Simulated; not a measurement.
# AlClF2: one candidate of a structure search, part 2 of 3

Aim: relax a trial structure of AlClF2 and see where it ends.

DFT PBE, scalar-relativistic, plane waves, PAW. Earlier steps stand in the parts before.

**4. Coarse relaxation**

File input.yaml:

```yaml
crystal:
  lattice:
    - [4.27903567, 0.0, 0.0]
    - [-2.13951784, 3.7057536, 0.0]
    - [0.0, 0.0, 8.43389644]
  atoms:
    - { symbol: Al, position: [0.33333333, 0.66666667, 0.0] }
    - { symbol: Al, position: [0.66666667, 0.33333333, 0.0] }
    - { symbol: Cl, position: [0.0, 0.0, 0.73449951] }
    - { symbol: Cl, position: [0.0, 0.0, 0.26550049] }
    - { symbol: F, position: [0.33333333, 0.66666667, 0.5], spin: 1.0 }
    - { symbol: F, position: [0.66666667, 0.33333333, 0.5], spin: 1.0 }
    - { symbol: F, position: [0.0, 0.0, 0.92147511], spin: 1.0 }
    - { symbol: F, position: [0.0, 0.0, 0.07852489], spin: 1.0 }
basis:
  ecutwfc: 420
kpoints:
  mp_grid: { grid: [6, 6, 2] }
hamiltonian:
  xc: pbe
scf:
  occupations: { method: gaussian, width: 0.1 }
  lower_state_search: "off"
output:
  forces: true
  stress: true
  eigenvalues: true
  populations: true
magnetization:
  spin_polarized: true
relax:
  adjacent_minimum: "off"
  f_tol: 0.04
  max_steps: 70
  cell: { stress_tol: 0.4 }
```

Launch:

```console
$ dft run input.yaml --threads 1 --pin off --max-ram 2560MiB --backend cpu --events-out ev --progress --plain --runs-dir out
```

Standard output:

```text
Warning: RAYON_NUM_THREADS=1 ignored (pool sized by the plan → 1); use --threads N
Engine: dft, aarch64-unknown-linux-gnu
Pseudopotentials: kind: paw
Pseudopotential: Al, paw, valence charge 3, recommended cutoff 420 eV (normal), Al.paw
Pseudopotential: Cl, paw, valence charge 7, recommended cutoff 420 eV (normal), Cl.paw
Pseudopotential: F, paw, valence charge 7, recommended cutoff 420 eV (normal), F.paw
Functional definition: PBE
  parameter kappa = 0.804
  parameter beta = 0.06672455060314922
  exchange = pbe_x(kappa = kappa, mu = beta*pi^2/3)
  correlation = pbe_c(beta = beta)
Crystal: 8 atoms, lattice volume = 133.737 Å³
Basis set: ecut = 420 eV, 2615 PW (Γ), exchange–correlation on 60×60×120 points (8 copies of the dense FFT grid, shifted against one another)
Bands: 34, of which v1, the nominal top of the filled ones, is band 24 counted from 1 (23 counted from 0)
Symmetry: 24 space group operations
Space group: P6/mmm (ITA 191), of the structure as read, at distance tolerance 5.1e-5 Å
Magnetic group: BNS 191.233 (UNI 1463), of the structure as read, at distance tolerance 5.1e-5 Å
k-points: 14 of 72
Non-local potential: Al, projectors of the file, l = 0: 2, l = 1: 2, l = 2: 1
Non-local potential: Cl, projectors of the file, l = 0: 2, l = 1: 2, l = 2: 2
Non-local potential: F, projectors of the file, l = 0: 2, l = 1: 2, l = 2: 1
PAW form: soft (Blöchl's): semilocal exchange-correlation on the pseudo side does not see the compensation charge
PAW one-centre angular grid: Al, 110 points (default); XC on 64 Gauss nodes
PAW one-centre angular grid: Cl, 110 points (default); XC on 64 Gauss nodes
PAW one-centre angular grid: F, 110 points (default); XC on 64 Gauss nodes
Starting moments: Σ|m| = 4 μB on 4 of 8 sites
Initial wavefunctions: pseudopotential atomic-orbital guess
Functional: x = pbe(κ = 0.804, μ = 0.2195149727645171), c = pbe(β = 0.06672455060314922)
SCF iter   1: F=—  HF=-6448.692285 eV  |F-HF|=—  |Δ(HF+E_count)|=         —  Δρ=8.27e-2 (↑8.27e-2 ↓5.62e-2)  dr2=1.56e1  dr2_m=2.24e0  M=1.901 μB ∫|m|=2.271 μB  β_m=0.30  ethr=3.10e-3  ⟨swp⟩=7.8  Hψ=4795  notcnv=0
preconditioner: auto → Kerker (q_TF=auto, 2.300 Å⁻¹)  [metal: Δε(μ)=0.085 eV  Ē_g=11.110 eV  σ=0.100 eV  W_gap=0.40  n_scr=36 (ndim 8)  ℏωp=21.3 eV  f_vac=0.047  D(μ)=3.25/eV (n_scr^D=22)]
spin=Collinear: Kerker preconditioning applied to the charge; magnetization (m = ρ↑ − ρ↓) channel mixes plain (no charge-response kernel on spin).
SCF iter   2: F=—  HF=-6446.670296 eV  |F-HF|=—  |Δ(HF+E_count)|=    2.02e0  Δρ=5.16e-2 (↑4.79e-2 ↓5.16e-2)  dr2=7.80e0  dr2_m=1.78e0  M=0.935 μB ∫|m|=1.289 μB  β_m=0.30  ethr=3.10e-3  ⟨swp⟩=3.0  Hψ=2046  notcnv=0  defer=123
SCF iter   3: F=—  HF=-6446.197567 eV  |F-HF|=—  |Δ(HF+E_count)|=   4.73e-1  Δρ=3.44e-2 (↑3.37e-2 ↓3.44e-2)  dr2=2.36e0  dr2_m=7.10e-1  M=1.521 μB ∫|m|=1.750 μB  β_m=0.30  ethr=3.10e-3  ⟨swp⟩=2.8  Hψ=1610  notcnv=0  defer=116
SCF iter   4: F=—  HF=-6445.703607 eV  |F-HF|=—  |Δ(HF+E_count)|=   4.94e-1  Δρ=2.56e-2 (↑1.79e-2 ↓2.56e-2)  dr2=7.50e-1  dr2_m=4.41e-1  M=1.212 μB ∫|m|=1.439 μB  β_m=0.30  ethr=3.10e-3  ⟨swp⟩=2.7  Hψ=1465  notcnv=0  defer=112
SCF iter   5: F=—  HF=-6445.573963 eV  |F-HF|=—  |Δ(HF+E_count)|=   1.30e-1  Δρ=1.51e-2 (↑1.44e-2 ↓1.51e-2)  dr2=1.77e-1  dr2_m=2.38e-1  M=1.185 μB ∫|m|=1.402 μB  β_m=0.30  ethr=1.56e-3  ⟨swp⟩=3.0  Hψ=1645  notcnv=0  defer=112
SCF iter   6: F=—  HF=-6445.594408 eV  |F-HF|=—  |Δ(HF+E_count)|=   2.04e-2  Δρ=1.12e-2 (↑1.12e-2 ↓9.39e-3)  dr2=6.82e-2  dr2_m=1.27e-1  M=1.217 μB ∫|m|=1.404 μB  β_m=0.30  ethr=3.69e-4  ⟨swp⟩=1.5  Hψ=1205  notcnv=0  defer=110
SCF iter   7: F=—  HF=-6445.608037 eV  |F-HF|=—  |Δ(HF+E_count)|=   1.36e-2  Δρ=7.73e-3 (↑7.68e-3 ↓7.73e-3)  dr2=4.07e-3  dr2_m=7.16e-2  M=1.267 μB ∫|m|=1.436 μB  β_m=0.30  ethr=1.42e-4  ⟨swp⟩=1.8  Hψ=1075  notcnv=0  defer=110
SCF iter   8: F=—  HF=-6445.619697 eV  |F-HF|=—  |Δ(HF+E_count)|=   1.17e-2  Δρ=6.10e-3 (↑5.44e-3 ↓6.10e-3)  dr2=1.01e-2  dr2_m=3.96e-2  M=1.228 μB ∫|m|=1.385 μB  β_m=0.30  ethr=8.48e-6  ⟨swp⟩=2.1  Hψ=1565  notcnv=0  defer=108
SCF iter   9: F=—  HF=-6445.625113 eV  |F-HF|=—  |Δ(HF+E_count)|=   5.42e-3  Δρ=4.30e-3 (↑4.30e-3 ↓4.29e-3)  dr2=8.50e-4  dr2_m=2.25e-2  M=1.242 μB ∫|m|=1.389 μB  β_m=1.00  ethr=8.48e-6  ⟨swp⟩=1.5  Hψ=1058  notcnv=0  defer=108
SCF iter  10: F=—  HF=-6445.629052 eV  |F-HF|=—  |Δ(HF+E_count)|=   3.94e-3  Δρ=9.07e-4 (↑6.00e-4 ↓9.07e-4)  dr2=7.41e-4  dr2_m=6.24e-4  M=1.243 μB ∫|m|=1.374 μB  β_m=0.30  ethr=1.77e-6  ⟨swp⟩=2.0  Hψ=1572  notcnv=0  defer=108
SCF iter  11: F=—  HF=-6445.630756 eV  |F-HF|=—  |Δ(HF+E_count)|=   1.70e-3  Δρ=5.74e-4 (↑5.74e-4 ↓5.28e-4)  dr2=3.77e-4  dr2_m=3.23e-4  M=1.229 μB ∫|m|=1.358 μB  β_m=0.30  ethr=1.54e-6  ⟨swp⟩=2.1  Hψ=1289  notcnv=0  defer=108
Mixer restart at iter 11: flushing history
spin-set hold released at iteration 11 (site moments contracting): the magnetisation degrees of freedom join the quasi-Newton model from the next iteration; the mixer history was flushed
SCF iter  12: F=—  HF=-6445.631637 eV  |F-HF|=—  |Δ(HF+E_count)|=   8.80e-4  Δρ=6.17e-4 (↑4.58e-4 ↓6.17e-4)  dr2=1.93e-4  dr2_m=3.37e-4  M=1.236 μB ∫|m|=1.363 μB  β_m=0.65  ethr=7.85e-7  ⟨swp⟩=2.8  Hψ=1355  notcnv=0  defer=108
SCF iter  13: F=—  HF=-6445.632526 eV  |F-HF|=—  |Δ(HF+E_count)|=   8.90e-4  Δρ=4.06e-4 (↑3.74e-4 ↓4.06e-4)  dr2=2.77e-4  dr2_m=1.41e-4  M=1.224 μB ∫|m|=1.349 μB  β_m=0.82  ethr=4.03e-7  ⟨swp⟩=2.0  Hψ=1424  notcnv=0  defer=108
SCF iter  14: F=—  HF=-6445.632768 eV  |F-HF|=—  |Δ(HF+E_count)|=   2.42e-4  Δρ=9.07e-5 (↑7.06e-5 ↓9.07e-5)  dr2=2.24e-5  dr2_m=6.11e-6  M=1.221 μB ∫|m|=1.347 μB  β_m=0.91  ethr=4.03e-7  ⟨swp⟩=2.0  Hψ=1408  notcnv=0  defer=108
SCF iter  15: F=—  HF=-6445.632536 eV  |F-HF|=—  |Δ(HF+E_count)|=   2.32e-4  Δρ=4.60e-5 (↑3.89e-5 ↓4.60e-5)  dr2=3.60e-6  dr2_m=1.68e-6  M=1.216 μB ∫|m|=1.342 μB  β_m=0.96  ethr=4.66e-8  ⟨swp⟩=2.0  Hψ=1410  notcnv=0  defer=108
SCF iter  16: F=—  HF=-6445.632544 eV  |F-HF|=—  |Δ(HF+E_count)|=   8.18e-6  Δρ=3.06e-5 (↑1.95e-5 ↓3.06e-5)  dr2=1.98e-6  dr2_m=4.79e-7  M=1.212 μB ∫|m|=1.344 μB  β_m=0.98  ethr=7.50e-9  ⟨swp⟩=2.1  Hψ=1398  notcnv=0  defer=108
SCF iter  17: F=—  HF=-6445.632547 eV  |F-HF|=—  |Δ(HF+E_count)|=   2.74e-6  Δρ=1.98e-5 (↑1.85e-5 ↓1.98e-5)  dr2=1.38e-6  dr2_m=1.18e-7  M=1.209 μB ∫|m|=1.346 μB  β_m=0.81  ethr=4.13e-9  ⟨swp⟩=2.1  Hψ=1392  notcnv=0  defer=108
iter 18 did not close the SCF: its close was put off for a magnetic moment that had not settled (scf_convergence_deferred on its scf_iter line)
SCF iter  18: F=-6445.632548 eV  HF=-6445.632548 eV  |F-HF|=2.25e-9  |Δ(HF+E_count)|=   6.37e-7  Δρ=4.42e-6 (↑4.20e-6 ↓4.42e-6)  dr2=5.00e-8  dr2_m=1.31e-8  M=1.207 μB ∫|m|=1.348 μB  β_m=0.90  ethr=2.08e-10  ⟨swp⟩=10.2  Hψ=5065  notcnv=0
SCF iter  19: F=-6445.632548 eV  HF=-6445.632548 eV  |F-HF|=2.10e-9  |Δ(HF+E_count)|=   9.96e-8  Δρ=1.61e-6 (↑1.39e-6 ↓1.61e-6)  dr2=1.16e-8  dr2_m=1.61e-9  M=1.207 μB ∫|m|=1.348 μB  ethr=1.04e-10  ⟨swp⟩=2.0  Hψ=2984  notcnv=0
SCF 1 converged in 19 iterations: F = -6445.632548 eV  dr2 = 1.16e-8
relax step   1: F+E_penalty+E_count = -6445.63254784 eV  Δ(F+E_penalty+E_count) = +0.000e0 eV  max|allowed force component| = 2.035e1 eV/Å  Δτ_max = 0.0000 Å  P = +35.470 GPa  Ω = 133.737 Å³  (19 SCF iters, dr2 threshold 1.00e-7 eV, accepted)
[... from here on, the SCF cycles and remarks between the steps are left out ...]
relax step   2: F+E_penalty+E_count = -6452.84757781 eV  Δ(F+E_penalty+E_count) = -7.215e0 eV  max|allowed force component| = 3.950e0 eV/Å  Δτ_max = 0.1908 Å  P = +10.740 GPa  Ω = 151.283 Å³  energy of the carried Pulay correction = -3.878e-2 eV  (14 SCF iters, dr2 threshold 8.00e-7 eV, accepted)
relax step   3: F+E_penalty+E_count = -6453.89920182 eV  Δ(F+E_penalty+E_count) = -1.052e0 eV  max|allowed force component| = 2.099e0 eV/Å  Δτ_max = 0.0312 Å  P = +3.552 GPa  Ω = 165.557 Å³  energy of the carried Pulay correction = -6.700e-2 eV  (14 SCF iters, dr2 threshold 8.00e-7 eV, accepted)
relax step   4: F+E_penalty+E_count = -6454.68969111 eV  Δ(F+E_penalty+E_count) = -7.905e-1 eV  max|allowed force component| = 1.461e0 eV/Å  Δτ_max = 0.1947 Å  P = +1.255 GPa  Ω = 164.287 Å³  energy of the carried Pulay correction = -6.460e-2 eV  (13 SCF iters, dr2 threshold 8.00e-7 eV, accepted)
relax step   5: F+E_penalty+E_count = -6455.24367716 eV  Δ(F+E_penalty+E_count) = -5.540e-1 eV  max|allowed force component| = 1.509e0 eV/Å  Δτ_max = 0.1948 Å  P = +0.314 GPa  Ω = 160.381 Å³  energy of the carried Pulay correction = -5.708e-2 eV  (13 SCF iters, dr2 threshold 8.00e-7 eV, accepted)
relax step   6: F+E_penalty+E_count = -6456.23288881 eV  Δ(F+E_penalty+E_count) = -9.892e-1 eV  max|allowed force component| = 3.708e0 eV/Å  Δτ_max = 0.1948 Å  P = -0.487 GPa  Ω = 157.141 Å³  energy of the carried Pulay correction = -5.069e-2 eV  (13 SCF iters, dr2 threshold 8.00e-7 eV, accepted)
relax step   7: F+E_penalty+E_count = -6457.42016451 eV  Δ(F+E_penalty+E_count) = -1.187e0 eV  max|allowed force component| = 1.724e0 eV/Å  Δτ_max = 0.1948 Å  P = +0.020 GPa  Ω = 154.693 Å³  energy of the carried Pulay correction = -4.577e-2 eV  (14 SCF iters, dr2 threshold 8.00e-7 eV, accepted)
relax step   8: F+E_penalty+E_count = -6457.47893658 eV  Δ(F+E_penalty+E_count) = -5.877e-2 eV  max|allowed force component| = 3.116e0 eV/Å  Δτ_max = 0.1540 Å  P = +1.811 GPa  Ω = 157.138 Å³  energy of the carried Pulay correction = -5.069e-2 eV  (11 SCF iters, dr2 threshold 8.00e-7 eV, accepted)
relax step   9: F+E_penalty+E_count = -6457.20021734 eV  Δ(F+E_penalty+E_count) = +2.787e-1 eV  max|allowed force component| = 1.827e0 eV/Å  Δτ_max = 0.1080 Å  P = -2.383 GPa  Ω = 162.572 Å³  energy of the carried Pulay correction = -6.132e-2 eV  (13 SCF iters, dr2 threshold 8.00e-7 eV, rejected (line search))
relax step  10: F+E_penalty+E_count = -6457.67798129 eV  Δ(F+E_penalty+E_count) = -1.990e-1 eV  max|allowed force component| = 3.131e-1 eV/Å  Δτ_max = 0.0792 Å  P = -0.436 GPa  Ω = 157.033 Å³  energy of the carried Pulay correction = -5.048e-2 eV  (16 SCF iters, accepted)
relax step  11: F+E_penalty+E_count = -6457.70448858 eV  Δ(F+E_penalty+E_count) = -2.651e-2 eV  max|allowed force component| = 2.443e-2 eV/Å  Δτ_max = 0.0294 Å  P = +0.036 GPa  Ω = 156.240 Å³  energy of the carried Pulay correction = -4.889e-2 eV  (9 SCF iters, dr2 threshold 8.00e-7 eV, accepted)
relax step  12: F+E_penalty+E_count = -6457.85540785 eV  Δ(F+E_penalty+E_count) = -1.509e-1 eV  max|allowed force component| = 2.212e-2 eV/Å  Δτ_max = 0.0000 Å  P = +1.559 GPa  Ω = 156.240 Å³  stress off target by 2.28e0 GPa  SCF on the basis re-selected at this cell (its energy is not comparable with the rows above)  (10 SCF iters)
relax step  13: F+E_penalty+E_count = -6457.88263376 eV  Δ(F+E_penalty+E_count) = -2.723e-2 eV  max|allowed force component| = 4.730e-2 eV/Å  Δτ_max = 0.0185 Å  P = +0.334 GPa  Ω = 162.081 Å³  energy of the carried Pulay correction = -1.442e-2 eV  (12 SCF iters, dr2 threshold 8.00e-7 eV, accepted)
relax step  14: F+E_penalty+E_count = -6457.88059547 eV  Δ(F+E_penalty+E_count) = +2.038e-3 eV  max|allowed force component| = 2.671e-2 eV/Å  Δτ_max = 0.0095 Å  P = +0.024 GPa  Ω = 164.074 Å³  energy of the carried Pulay correction = -2.050e-2 eV  (9 SCF iters, dr2 threshold 8.00e-7 eV, accepted)
relax step  15: F+E_penalty+E_count = -6457.90475936 eV  Δ(F+E_penalty+E_count) = -2.416e-2 eV  max|allowed force component| = 2.627e-2 eV/Å  Δτ_max = 0.0000 Å  P = +0.112 GPa  Ω = 164.074 Å³  stress off target by 2.50e-1 GPa  SCF on the basis re-selected at this cell (its energy is not comparable with the rows above)  (9 SCF iters)
basis re-selected at this cell: Δ(F+E_penalty+E_count) = -2.416e-2 eV, ΔP = +0.087 GPa vs the last step (what re-selecting the basis moved, of the pressure what is left beyond the Pulay correction that the steps carried, after the strain that the cell walked since its last selection, with what the two solves' SCF thresholds leave and, on support functions, any second-order correction that the steps lacked; it is no measure of the basis error at this ecutwfc). This SCF's stress stands 2.50e-1 GPa from its target on what of the cell is left free (relax.cell.stress_tol is 4.00e-1 GPa) and its largest allowed force component is 2.63e-2 eV/Å (relax.f_tol is 4.00e-2 eV/Å): within both
SCF converged after 9 iterations
Magnetization: 2.0270 μB (25.0135 up, 22.9865 down)
Absolute magnetization: 2.0694 μB (∫|ρ↑−ρ↓|, with the PAW one-centre terms)
Spin contamination: 0.0120 ħ² per cell (⟨S²⟩ above its minimum at these occupations)
Per-site moments (μB) at R_I (Å): [(-0.00019328870872075055, 1.0651774551571596), (-0.0001932887087207591, 1.0651774551571596), (0.225647052140686, 0.8085870557876178), (0.22564705214068603, 0.8085870557876178), (0.6548936845101346, 1.0651774551571596), (0.6548936845101347, 1.0651774551571596), (0.0017681901524270922, 1.0123089870502606), (0.0017681901524270894, 1.0123089870502606)]
Free energy (F): -6457.904759 eV
Harris-Foulkes:  -6457.904759 eV  (|F-HF|=7.64e-10)
Internal energy: -6457.882283 eV  (E = F + TS)
E sigma→0 (E₀):  -6457.893521 eV
Entropy (-TS):   -0.022477 eV (-2.810 meV/atom)
Fermi energy:    1.048049 eV
--- Per-component energies (eV) ---
  E_band       = -273.560058
  E_kinetic    = 1168.426077
  E_local      = -4059.999634  (includes V_loc(G=0)·N_el)
  E_nonlocal   = 375.528110
  E_hartree    = 1598.879510
  E_xc         = -601.843116
  E_vxc        = -695.908079  (∫ρ·V_xc dr)
  E_paw        = -3050.144464  (= ΣΔE_a)
  E_vpaw       = -259.375255  (= ΣTr[D̂ρ^β])
  E_aug_tail   = 0.008304  (compensation charges beyond the density's cutoff)
  E_ewald      = -1888.737070
  E_smearing   = -0.022477  (= −TS)
  E_closure    = 0.000000  (closes the sum)
  Σ components = -6457.904759   (vs F -6457.904759, Δ=0.00e0)
--- Forces (eV/Å), atoms counted from 1 ---
  atom   1  Al    -0.00000000    -0.00000000    -0.00000000
  atom   2  Al     0.00000000     0.00000000     0.00000000
  atom   3  Cl    -0.00000000    -0.00000000    -0.02626630
  atom   4  Cl     0.00000000     0.00000000     0.02626630
  atom   5  F     -0.00000000     0.00000000     0.00000000
  atom   6  F      0.00000000    -0.00000000    -0.00000000
  atom   7  F      0.00000000     0.00000000     0.00545055
  atom   8  F     -0.00000000    -0.00000000    -0.00545055
  max |Σ_I F_I| component: 2.31e-18 eV/Å
--- Stress (GPa, compression-positive) ---
        0.042323       0.000000      -0.000000
        0.000000       0.042323      -0.000000
       -0.000000      -0.000000       0.250064
  P = ⅓ Tr σ = 0.1116 GPa (1.116 kbar)
--- Band table (eV; the first three rows and the last of 28) ---
  k-point 0 ↑: bands = ["-20.6139", "-20.2740", "-20.0260", "-19.3508", "-16.1713", "-11.9868", "-5.6373", "-4.8183", "-3.0308", "-3.0308", "-2.5110", "-2.5110", "-1.9392", "-1.9392", "-1.7013", "-1.7013", "-1.6698", "-1.2735", "-1.0884", "-0.5882", "0.2835", "0.2835", "0.3891", "0.3891", "1.4176", "1.6016", "1.6016", "3.7946", "4.2500", "7.0583", "7.0583", "7.3510", "7.9794", "9.4717"]
[... 3 lines left out ...]
--- Relaxed structure (13 steps of the walk, 12 accepted, 2 SCFs on fresh bases) ---
  F+E_penalty+E_count = -6457.90475936 eV   max|allowed force component| = 2.627e-2 eV/Å   (the final SCF, on the basis selected at the relaxed cell)
  cell:  # Å, volume = 164.0736 Å³
    - [4.472585385234231, 3.0173252124421556e-9, 7.52043456405694e-34]
    - [-2.236292695230196, 3.8733725626991906, -1.0273104670787864e-33]
    - [1.48226308867877e-33, -1.48226308867877e-33, 9.470891334549526]
  atoms:
    - { symbol: Al, position: [0.33333333333333326, 0.6666666666666666, -1.2341082120117715e-18] }
    - { symbol: Al, position: [0.6666666666666667, 0.3333333333333334, -1.2341082120117715e-18] }
    - { symbol: Cl, position: [-2.1759672991693896e-34, 2.0301306219188968e-34, 0.6034860909649986] }
    - { symbol: Cl, position: [6.83817142444644e-34, 4.455459995857701e-34, 0.3965139090350014] }
    - { symbol: F, position: [0.33333333333333326, 0.6666666666666666, 0.5] }
    - { symbol: F, position: [0.6666666666666667, 0.3333333333333334, 0.5] }
    - { symbol: F, position: [7.6314143155516375e-34, 3.979056009693913e-34, 0.8704407903036171] }
    - { symbol: F, position: [-2.369305099207464e-34, 1.9435117156066244e-34, 0.129559209696383] }
--- Löwdin populations: 8 sites ---
  site symbol       q [e]    m [muB]
     0     Al      2.3877    -0.0013
     1     Al      2.3877    -0.0013
     2     Cl      6.6219     0.3640
     3     Cl      6.6219     0.3640
     4      F      7.3265     0.6547
     5      F      7.3265     0.6547
     6      F      7.5044     0.0016
     7      F      7.5044     0.0016
  spilling = 0.006649 (of n_electrons = 48.000000)
```

It took 2.6 min on 1 thread of Arm Neoverse V2, shared host; peak memory 0.46 GiB.

The steps of the relaxation:

| step | energy from step 1 (eV/cell) | largest force component (eV/Å) | pressure (GPa) | volume (Å³) |
| --- | --- | --- | --- | --- |
| 1 | 0.0000 | 20.3508 | 35.47 | 133.74 |
| 2 | -7.2150 | 3.9499 | 10.74 | 151.28 |
| 3 | -8.2667 | 2.0992 | 3.55 | 165.56 |
| 4 | -9.0571 | 1.4613 | 1.25 | 164.29 |
| 5 | -9.6111 | 1.5093 | 0.31 | 160.38 |
| 6 | -10.6003 | 3.7079 | -0.49 | 157.14 |
| 7 | -11.7876 | 1.7240 | 0.02 | 154.69 |
| 8 | -11.8464 | 3.1161 | 1.81 | 157.14 |
| 9 | -11.5677 | 1.8271 | -2.38 | 162.57 |
| 10 | -12.0454 | 0.3131 | -0.44 | 157.03 |
| 11 | -12.0719 | 0.0244 | 0.04 | 156.24 |
| 12 | -12.2229 | 0.0221 | 1.56 | 156.24 |
| 13 | -12.2501 | 0.0473 | 0.33 | 162.08 |
| 14 | -12.2480 | 0.0267 | 0.02 | 164.07 |
| 15 | -12.2722 | 0.0263 | 0.11 | 164.07 |

Step 1 is the start. Steps 12, 15 each repeat the geometry before them on a plane-wave basis chosen anew, so the energy can jump there without any move. Step 9 was tried and not accepted. The walk judges its steps with a correction for the finite basis (Pulay term) that this column leaves out, so accepted steps can climb here and lower ones be refused.

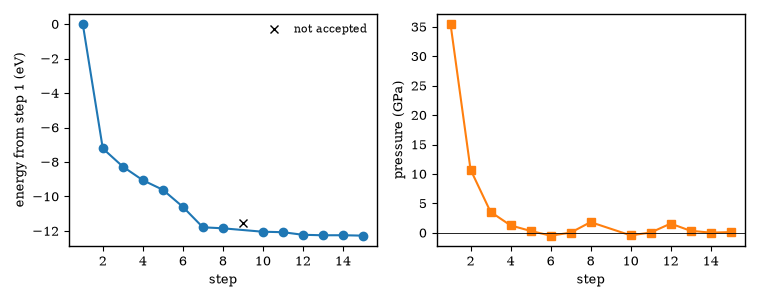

Energy and pressure along the relaxation.

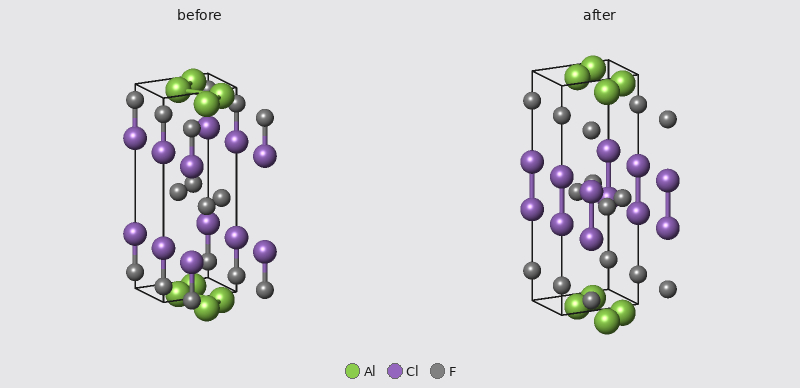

The structure before (left) and after (right) the relaxation, drawn at the same scale.

|  | before | after | change |
| --- | --- | --- | --- |
| a (Å) | 4.279 | 4.473 | +4.5 % |
| b (Å) | 4.279 | 4.473 | +4.5 % |
| c (Å) | 8.434 | 9.471 | +12.3 % |
| volume (Å³/atom) | 16.72 | 20.51 | +22.7 % |
| shortest distance (Å) | 1.325 | 1.960 | +48.0 % |
| space group (0.01 Å) | P6/mmm | P6/mmm | same |

The end holds layers, chains or molecules that no bond joins, and this functional has no dispersion term, so the space between them comes out too large.

Forces and stress were held to the start's 24 operations: a distortion of lower symmetry was not tested.

By site:

| atom | moment in the atom's sphere (μB) | Löwdin electrons |
| --- | --- | --- |
| Al1 | 0.00 | 2.39 |
| Al2 | 0.00 | 2.39 |
| Cl3 | 0.23 | 6.62 |
| Cl4 | 0.23 | 6.62 |
| F5 | 0.65 | 7.33 |
| F6 | 0.65 | 7.33 |
| F7 | 0.00 | 7.50 |
| F8 | 0.00 | 7.50 |

The Löwdin counts miss 0.32 of the 48 electrons, which the atomic orbitals do not span, so they are no charges.

(Part 2 of 3 ends here.)
